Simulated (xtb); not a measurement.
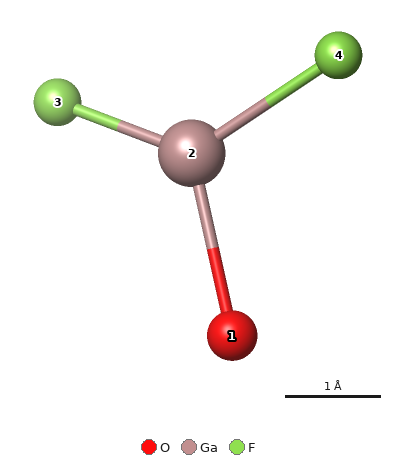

The structure as given in the input (ball-and-stick view, seen at a tilt; atoms are numbered from 1 in the order of the input). Sticks mark near contacts. Bond lengths as drawn: F–Ga 1.72 to 1.97 Å and Ga–O 1.97 Å.

## Geometry relaxation of GaOF2 (part 1 of 3)

System: GaOF2, multiplicity 2.
Method: GFN2-xTB, GBSA solvent acetone (xtb 6.7.1).

The geometry: force field.

Input file (mol.xyz)
```
4
F2GaO
O     -1.602100    -0.473200     0.798400
Ga     0.148900    -0.105100    -0.035800
F      1.588400    -0.871100     0.514100
F     -0.079600     1.389100    -1.297100
```

File .CHRG
```
0
```

File .UHF
```
1
```

Command:
```bash
xtb mol.xyz --gfn 2 --opt tight --dipole --gbsa acetone > out.txt
```

Output
```
* xtb version 6.7.1
   ID    Z sym.   atoms
    1    8 O      1
    2   31 Ga     2
    3    9 F      3, 4

           -------------------------------------------------
          |                Calculation Setup                |
           -------------------------------------------------

          program call               : xtb mol.xyz --gfn 2 --opt tight --dipole --gbsa acetone
          coordinate file            : mol.xyz
          omp threads                :                     1

           -------------------------------------------------
          |                 G F N 2 - x T B                 |
           -------------------------------------------------

      * Hamiltonian:
        H0-scaling (s, p, d)           1.850000    2.230000    2.230000
        zeta-weighting                 0.500000
      * Dispersion:
        s8                             2.700000
        a1                             0.520000
        a2                             5.000000
        s9                             5.000000
      * Repulsion:
        kExp                           1.500000    1.000000
        rExp                           1.000000
      * Coulomb:
        alpha                          2.000000
        third order                    shell-resolved
        anisotropic                    true
        a3                             3.000000
        a5                             4.000000
        cn-shift                       1.200000
        cn-exp                         4.000000
        max-rad                        5.000000

      * Solvation model:               GBSA
        Solvent                        acetone
        Parameter file                 internal GFN2-xTB/GBSA
        Dielectric constant                2.0700E+01
        Reference state                gsolv [1 M gas/solution]
        Free energy shift                  4.0156E-03 Eh       2.5198E+00 kcal/mol
        Temperature                        2.9815E+02 K
        Density                            7.9000E-01 kg/L
        Solvent mass                       5.8080E+01 g/mol
        Interaction kernel             Still
        Born radius scaling (c1)           1.6568E+00
        Born radii integrator          GBOBC
        Born offset                        0.0000E+00 a0       0.0000E+00 AA
        H-bond correction              true
        Ion screening                  false
        Surface tension                    1.0000E-05 Eh       1.5569E+01 dyn/cm
        Grid points                               230 per atom

          ...................................................
          :                      SETUP                      :
          :.................................................:
          :  # basis functions                  22          :
          :  # atomic orbitals                  21          :
          :  # shells                            9          :
          :  # electrons                        23          :
          :  max. iterations                   250          :
          :  Hamiltonian                  GFN2-xTB          :
          :  restarted?                      false          :
          :  GBSA solvation                   true          :
          :  PC potential                    false          :
          :  electronic temp.          300.0000000     K    :
          :  accuracy                    1.0000000          :
          :  -> integral cutoff          0.2500000E+02      :
          :  -> integral neglect         0.1000000E-07      :
          :  -> SCF convergence          0.1000000E-05 Eh   :
          :  -> wf. convergence          0.1000000E-03 e    :
          :  Broyden damping             0.4000000          :
          :  net charge                          0          :
          :  unpaired electrons                  1          :
          ...................................................

 iter      E             dE          RMSdq      gap      omega  full diag
   1    -14.7029287 -0.147029E+02  0.184E+01    3.02       0.0  T
   2    -14.6158695  0.870592E-01  0.118E+01    2.84       1.0  T
   3    -14.4596907  0.156179E+00  0.127E+01    1.43       1.0  T
   4    -14.6465856 -0.186895E+00  0.694E+00    2.43       1.0  T
   5    -14.6405580  0.602762E-02  0.504E+00    2.16       1.0  T
   6    -14.6911428 -0.505848E-01  0.242E+00    2.67       1.0  T
   7    -14.6947712 -0.362842E-02  0.208E+00    2.73       1.0  T
   8    -14.7090067 -0.142355E-01  0.600E-01    2.86       1.0  T
   9    -14.7093107 -0.304066E-03  0.487E-01    2.86       1.0  T
  10    -14.7092362  0.745293E-04  0.465E-01    2.85       1.0  T
  11    -14.7057207  0.351554E-02  0.105E+00    2.89       1.0  T
  12    -14.7039120  0.180869E-02  0.122E+00    2.90       1.0  T
  13    -14.7094056 -0.549358E-02  0.114E-01    2.89       1.0  T
  14    -14.7091701  0.235415E-03  0.267E-01    2.88       1.0  T
  15    -14.7092551 -0.850048E-04  0.219E-01    2.88       1.0  T
  16    -14.7093805 -0.125344E-03  0.113E-01    2.89       1.0  T
  17    -14.7094125 -0.320344E-04  0.640E-02    2.89       1.0  T
  18    -14.7094210 -0.845227E-05  0.417E-02    2.89       1.2  T
  19    -14.7094269 -0.596069E-05  0.862E-03    2.89       5.8  T
  20    -14.7094272 -0.248245E-06  0.206E-03    2.89      24.3  T
  21    -14.7094272 -0.153415E-07  0.513E-04    2.89      97.4  T
  22    -14.7094272 -0.407551E-09  0.263E-04    2.89     190.0  T

   *** convergence criteria satisfied after 22 iterations ***

         #    Occupation            Energy/Eh            Energy/eV
      -------------------------------------------------------------
         1        2.0000           -0.8799185             -23.9438
       ...           ...                  ...                  ...
         6        2.0000           -0.5720152             -15.5653
         7        2.0000           -0.5682348             -15.4625
         8        2.0000           -0.5571271             -15.1602
         9        2.0000           -0.5562709             -15.1369
        10        1.9995           -0.5510842             -14.9958
        11        1.9959           -0.5490356             -14.9400
        12        1.0046           -0.5387043             -14.6589 (HOMO)
        13                         -0.4325252             -11.7696 (LUMO)
        14                         -0.1880384              -5.1168
        15                         -0.0851008              -2.3157
        16                         -0.0402032              -1.0940
        17                         -0.0230596              -0.6275
       ...                                ...                  ...
        21                          0.7535142              20.5042
      -------------------------------------------------------------
                  HL-Gap            0.1061791 Eh            2.8893 eV
             Fermi-level           -0.5147160 Eh          -14.0061 eV

 SCC (total)                   0 d,  0 h,  0 min,  0.003 sec
 SCC setup                      ...        0 min,  0.000 sec (  4.695%)
 Dispersion                     ...        0 min,  0.000 sec (  0.609%)
 classical contributions        ...        0 min,  0.000 sec (  0.306%)
 integral evaluation            ...        0 min,  0.000 sec ( 13.650%)
 iterations                     ...        0 min,  0.002 sec ( 62.502%)
 molecular gradient             ...        0 min,  0.000 sec ( 16.659%)
 printout                       ...        0 min,  0.000 sec (  1.353%)

         :::::::::::::::::::::::::::::::::::::::::::::::::::::
         ::                     SUMMARY                     ::
         :::::::::::::::::::::::::::::::::::::::::::::::::::::
         :: total energy             -14.704115838499 Eh    ::
         :: total w/o Gsasa/hb       -14.702754252835 Eh    ::
         :: gradient norm              0.071081388306 Eh/a0 ::
         :: HOMO-LUMO gap              2.889281392110 eV    ::
         ::.................................................::
         :: SCC energy               -14.709426949940 Eh    ::
         :: -> isotropic ES            0.046061676391 Eh    ::
         :: -> anisotropic ES          0.002394309084 Eh    ::
         :: -> anisotropic XC         -0.002415523573 Eh    ::
         :: -> dispersion             -0.001338548649 Eh    ::
         :: -> Gsolv                  -0.001549141183 Eh    ::
         ::    -> Gelec               -0.000187555520 Eh    ::
         ::    -> Gsasa               -0.005377136668 Eh    ::
         ::    -> Ghb                  0.000000000000 Eh    ::
         ::    -> Gshift               0.004015551005 Eh    ::
         :: repulsion energy           0.005311111442 Eh    ::
         :: add. restraining           0.000000000000 Eh    ::
         :: total charge               0.000000000000 e     ::
         :::::::::::::::::::::::::::::::::::::::::::::::::::::

      -----------------------------------------------------------
     |                   =====================                   |
     |                        A N C O P T                        |
     |                   =====================                   |
     |               Approximate Normal Coordinate               |
     |                Rational Function Optimizer                |
      -----------------------------------------------------------
      -----------------------------------------------------------
     |                   =====================                   |
     |                        A N C O P T                        |
     |                   =====================                   |
     |               Approximate Normal Coordinate               |
     |                Rational Function Optimizer                |
      -----------------------------------------------------------

          ...................................................
          :                      SETUP                      :
          :.................................................:
          :   optimization level             tight          :
          :   max. optcycles                   200          :
          :   ANC micro-cycles                  20          :
          :   degrees of freedom                 6          :
          :.................................................:
          :   RF solver                   davidson          :
          :   write xtbopt.log                true          :
          :   linear?                        false          :
          :   energy convergence         0.1000000E-05 Eh   :
          :   grad. convergence          0.8000000E-03 Eh/α :
          :   maxmium RF displ.          1.0000000          :
          :   Hlow (freq-cutoff)         0.1000000E-01      :
          :   Hmax (freq-cutoff)         5.0000000          :
          :   S6 in model hess.         20.0000000          :
          ...................................................

generating ANC from exact Hessian ...
Using Lindh-Hessian (1995)
 Shifting diagonal of input Hessian by    9.2560253415576582E-003
 Lowest  eigenvalues of input Hessian
    0.000000    0.000000    0.000000    0.000000    0.000000    0.000000
    0.010000    0.027032    0.047715    0.271310    0.515934    1.168288
 Highest eigenvalues
    0.010000    0.027032    0.047715    0.271310    0.515934    1.168288

........................................................................
.............................. CYCLE    1 ..............................
........................................................................

 iter      E             dE          RMSdq      gap      omega  full diag
   1    -14.7094272 -0.147094E+02  0.142E-04    2.89       0.0  T
   2    -14.7094272  0.648408E-09  0.456E-04    2.89     109.6  T
   3    -14.7094272 -0.718307E-09  0.517E-05    2.89     966.5  T
     SCC iter.                  ...        0 min,  0.000 sec
     gradient                   ...        0 min,  0.000 sec
 * total energy  :   -14.7041158 Eh     change       -0.2559020E-09 Eh
   gradient norm :     0.0710812 Eh/α   predicted     0.0000000E+00 (-100.00%)
   displ. norm   :     0.2425020 α      lambda       -0.1247034E-01
   maximum displ.:     0.1791083 α      in ANC's #4, #1, #5, ...

........................................................................
.............................. CYCLE    2 ..............................
........................................................................

 iter      E             dE          RMSdq      gap      omega  full diag
   1    -14.7200440 -0.147200E+02  0.107E+00    3.38       0.0  T
   2    -14.7174317  0.261236E-02  0.140E+00    3.24       1.0  T
   3    -14.7210315 -0.359980E-02  0.531E-01    3.32       1.0  T
   4    -14.7205125  0.518989E-03  0.438E-01    3.32       1.0  T
   5    -14.7211366 -0.624077E-03  0.107E-01    3.33       1.0  T
   6    -14.7211611 -0.245178E-04  0.507E-02    3.33       1.0  T
   7    -14.7211560  0.506128E-05  0.452E-02    3.33       1.1  T
   8    -14.7211619 -0.583357E-05  0.123E-02    3.33       4.1  T
   9    -14.7211620 -0.105134E-06  0.296E-03    3.33      16.9  T
  10    -14.7211620 -0.445178E-08  0.983E-04    3.33      50.9  T
  11    -14.7211620 -0.899123E-09  0.157E-04    3.33     319.2  T
     SCC iter.                  ...        0 min,  0.001 sec
     gradient                   ...        0 min,  0.000 sec
 * total energy  :   -14.7148871 Eh     change       -0.1077121E-01 Eh
   gradient norm :     0.0553452 Eh/α   predicted    -0.6601843E-02 ( -38.71%)
   displ. norm   :     0.6730956 α      lambda       -0.3150223E-01
   maximum displ.:     0.5755298 α      in ANC's #4, #1, #5, ...
```

The xtb run behind this (4 atoms in its input) took 0.05 s (wall time) on one thread of Intel Xeon 6975P-C (Granite Rapids). The host was shared with other jobs.
